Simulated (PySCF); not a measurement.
# C4H6 (methylenecyclopropane) at 6 levels

Aim: a comparison of 6 runs (HF/STO-3G, HF/3-21G, B3LYP/6-31G*, PBE0/def2-SVP, MP2/6-31G, CCSD/STO-3G) of C4H6 (methylenecyclopropane). Input form: a Python script.

The calculation is run with PySCF 2.14.0.

**1. The system as given**

C4H6: 10 atoms, total charge 0, spin state singlet. As SMILES, `C=C1CC1`. The coordinates come from a PBE0-D4/def2-TZVP relaxation.

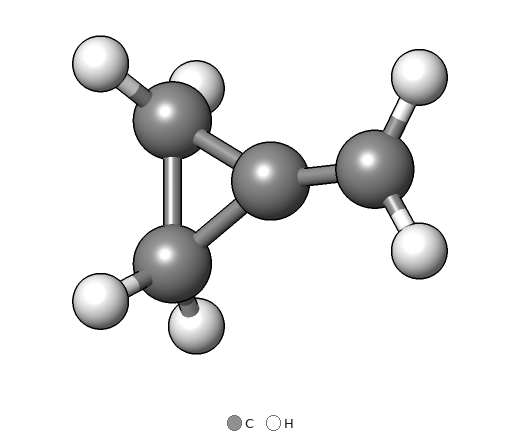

Viewed from a chosen angle; carbon grey, hydrogen white.

**2. Energy and gradient at HF/STO-3G (run 1)**

Contents of input.py:

```python
# C=C1CC1
import pyscf.grad
from pyscf import gto

system = gto.Mole()
system.atom = [
    ('C', (-1.246550, 0.749310, -0.827290)),
    ('C', (-0.267200, 0.160900, -0.177320)),
    ('C', (0.559730, -1.024530, 0.014480)),
    ('C', (0.756050, 0.233700, 0.858730)),
    ('H', (-1.784520, 0.237140, -1.617880)),
    ('H', (-1.546990, 1.765000, -0.593050)),
    ('H', (0.122140, -1.892780, 0.496620)),
    ('H', (1.316520, -1.257730, -0.727620)),
    ('H', (1.642590, 0.831980, 0.674530)),
    ('H', (0.448240, 0.197000, 1.898790)),
]
system.max_memory = 1860
system.basis = 'sto-3g'
system.verbose = 4
system.build()

mf = system.RHF()
mf.conv_tol = 1e-10
mf.kernel()
if not mf.converged:
    mf = mf.newton().run(mf.mo_coeff, mf.mo_occ)

e_tot = mf.e_tot
print(f'total energy: {e_tot:.8f} hartree')
grad = mf.Gradients().kernel()
mf.analyze()
```

Started as:

```sh
OMP_NUM_THREADS=1 python input.py
```

Output:

```text
PySCF version 2.14.0

[... 77 lines left out ...]
Nuclear Repulsion Energy =             109.841328078149715
[... 6 lines left out ...]
MO #1   energy= -11.0439770856957  occ= 2
[... 4 lines left out ...]
MO #6   energy= -0.92399021324626  occ= 2
[... 4 lines left out ...]
MO #11  energy= -0.559263138488951 occ= 2
[... 4 lines left out ...]
MO #16  energy= 0.307784840486398  occ= 0
[... 4 lines left out ...]
MO #21  energy= 0.708231945515318  occ= 0
[... 4 lines left out ...]
MO #26  energy= 1.13145375376033   occ= 0
[... 39 lines left out ...]
Dipole moment(X, Y, Z, Debye):  0.14669, -0.08816,  0.09749
```

Run time: 1.4 s. Hardware: 1 thread of Arm Neoverse V1, shared host; peak memory 0.12 GiB.

**3. Energy and forces at HF/3-21G (run 2)**

Contents of job.py:

```python
import pyscf.grad
from pyscf import gto, scf

molecule = gto.M(
    atom='''
C     -2.355638     1.415991    -1.563352
C     -0.504935     0.304057    -0.335086
C      1.057736    -1.936081     0.027363
C      1.428727     0.441629     1.622765
H     -3.372254     0.448130    -3.057350
H     -2.923387     3.335367    -1.120702
H      0.230811    -3.576836     0.938476
H      2.487862    -2.376765    -1.375003
H      3.104045     1.572214     1.274677
H      0.847051     0.372276     3.588193
''',
    verbose=4,
    unit='bohr',
    max_memory=1860,
    basis='3-21g',
    charge=0,
)

calc0 = scf.RHF(molecule)
calc0.conv_tol = 1e-10
calc0.kernel()
if not calc0.converged:
    calc0 = calc0.newton().run(calc0.mo_coeff, calc0.mo_occ)

e_tot = calc0.e_tot
print('Final energy', e_tot)
grad = calc0.Gradients().kernel()
calc0.analyze()
```

Started as:

```sh
OMP_NUM_THREADS=1 python job.py
```

Output:

```text
PySCF version 2.14.0

[... 82 lines left out ...]
Two-electron Coulomb Energy =          182.528987372312855
[... 8 lines left out ...]
MO #6   energy= -0.977749548896084 occ= 2
[... 6 lines left out ...]
MO #13  energy= -0.439926978613949 occ= 2
[... 6 lines left out ...]
MO #20  energy= 0.33375644647349   occ= 0
[... 6 lines left out ...]
MO #27  energy= 0.889831940408959  occ= 0
[... 6 lines left out ...]
MO #34  energy= 1.12740112226516   occ= 0
[... 6 lines left out ...]
MO #41  energy= 1.36702606585808   occ= 0
[... 6 lines left out ...]
MO #48  energy= 2.44890108664919   occ= 0
[... 61 lines left out ...]
Dipole moment(X, Y, Z, Debye):  0.23680, -0.14251,  0.15741
```

It took 1.5 s on 1 thread of Arm Neoverse V1, shared host; peak memory 0.12 GiB.

Runs 3 to 4 aren't shown in full; the table further down has their settings and results.

**4. Energy and gradient at MP2/6-31G (run 5)**

Contents of mol.xyz:

```xyz
10
C4H6
C     -1.246550     0.749310    -0.827290
C     -0.267200     0.160900    -0.177320
C      0.559730    -1.024530     0.014480
C      0.756050     0.233700     0.858730
H     -1.784520     0.237140    -1.617880
H     -1.546990     1.765000    -0.593050
H      0.122140    -1.892780     0.496620
H      1.316520    -1.257730    -0.727620
H      1.642590     0.831980     0.674530
H      0.448240     0.197000     1.898790
```

Contents of input.py:

```python
# C=C1CC1
from pyscf import gto, mp

mol = gto.Mole()
mol.atom = 'mol.xyz'
mol.max_memory = 1860
mol.basis = '6-31g'
mol.verbose = 4
mol.spin = 0
mol.build()

myscf = mol.RHF()
myscf.conv_tol = 1e-10
myscf.kernel()
if not myscf.converged:
    myscf = myscf.newton().run(myscf.mo_coeff, myscf.mo_occ)

pt = mp.MP2(myscf, frozen=4).run()
etot = pt.e_tot
print('E(%s) = %.9f' % ('MP2', etot))
grad = pt.nuc_grad_method().kernel()
dip = myscf.dip_moment()
pop, q = myscf.mulliken_pop()
```

Started as:

```sh
OMP_NUM_THREADS=1 python input.py
```

Output:

```text
PySCF version 2.14.0

[... 64 lines left out ...]
converged SCF energy = -154.823372406207
[... 17 lines left out ...]
Dipole moment(X, Y, Z, Debye):  0.27442, -0.16509,  0.18238
[... 59 lines left out ...]
charge of    9H =      0.18836
```

Run time: 3.9 s. Hardware: 1 thread of Arm Neoverse V1, shared host; peak memory 0.16 GiB.

**5. The energy at CCSD/STO-3G (run 6)**

Contents of geometry.xyz:

```xyz
10

C     -1.246550     0.749310    -0.827290
C     -0.267200     0.160900    -0.177320
C      0.559730    -1.024530     0.014480
C      0.756050     0.233700     0.858730
H     -1.784520     0.237140    -1.617880
H     -1.546990     1.765000    -0.593050
H      0.122140    -1.892780     0.496620
H      1.316520    -1.257730    -0.727620
H      1.642590     0.831980     0.674530
H      0.448240     0.197000     1.898790
```

Contents of job.py:

```python
# C=C1CC1
from pyscf import gto, scf, cc

mol = gto.M(
    atom='geometry.xyz',
    spin=0,
    max_memory=1860,
    basis='sto-3g',
    verbose=4,
)

calc0 = scf.RHF(mol)
calc0.conv_tol = 1e-10
calc0.kernel()
if not calc0.converged:
    calc0 = calc0.newton().run(calc0.mo_coeff, calc0.mo_occ)

mycc = cc.CCSD(calc0, frozen=4)
mycc.kernel()
etot = mycc.e_tot
print('E(%s) = %.9f' % ('CCSD', etot))
calc0.analyze()
```

Started as:

```sh
OMP_NUM_THREADS=1 python job.py
```

Output:

```text
PySCF version 2.14.0

[... 92 lines left out ...]
Nuclear Repulsion Energy =             109.841328078149715
[... 6 lines left out ...]
MO #1   energy= -11.0439770856957  occ= 2
[... 4 lines left out ...]
MO #6   energy= -0.92399021324626  occ= 2
[... 4 lines left out ...]
MO #11  energy= -0.559263138488951 occ= 2
[... 4 lines left out ...]
MO #16  energy= 0.307784840486398  occ= 0
[... 4 lines left out ...]
MO #21  energy= 0.708231945515318  occ= 0
[... 4 lines left out ...]
MO #26  energy= 1.13145375376033   occ= 0
[... 39 lines left out ...]
Dipole moment(X, Y, Z, Debye):  0.14669, -0.08816,  0.09749
```

It took 1.1 s on 1 thread of Arm Neoverse V1, shared host; peak memory 0.12 GiB.

**6. All runs side by side**

| run | level | Cartesian functions | integration grid | energy (Eh) | dipole moment (D) of the reference | HOMO energy (eV) | LUMO energy (eV) | wall time |
| --- | --- | --- | --- | --- | --- | --- | --- | --- |
| 1 | HF/STO-3G | no | – | -153.010142 | 0.20 | -8.52 | 8.38 | 1.4 s |
| 2 | HF/3-21G | no | – | -154.017591 | 0.32 | -9.87 | 4.74 | 1.5 s |
| 3 | B3LYP/6-31G* (Cartesian functions) | yes | 5 | -155.962234 | 0.42 | -6.87 | 0.46 | 23 s |
| 4 | PBE0/def2-SVP | no | 5 | -155.659157 | 0.39 | -7.38 | 0.32 | 30 s |
| 5 | MP2/6-31G | no | – | -155.175875 | 0.37 | -9.77 | 4.65 | 3.9 s |
| 6 | CCSD/STO-3G | no | – | -153.293887 | 0.20 | -8.52 | 8.38 | 1.1 s |

**7. Summary of results**

| quantity | value |
| --- | --- |
| run 6: total energy | -153.29389 Eh |
| run 6: dipole moment (Hartree–Fock density) | 0.20 D |
| run 6: HOMO energy (Hartree–Fock orbitals) | -8.52 eV |
| run 6: LUMO energy (Hartree–Fock orbitals) | 8.38 eV |
| run 6: HOMO–LUMO gap (Hartree–Fock orbitals) | 16.90 eV |
| run 6: correlation energy (4 core orbitals frozen) | -283.7 mEh |
| run 6: T1 diagnostic | 0.003 |

What this shows: Over runs 1, 2, 3, 4 the dipole moment (its size) runs from 0.20 D (HF/STO-3G) to 0.42 D (B3LYP/6-31G*). The two ends differ in method and basis. Over runs 1, 2, 3, 4 the HOMO–LUMO gap runs from 7.33 eV (B3LYP/6-31G*) to 16.90 eV (HF/STO-3G). Totals of different functionals can't be ranked against each other. In runs 1, 6 the basis is minimal, so the values are rough. All runs together took 61 s, the longest 30 s.
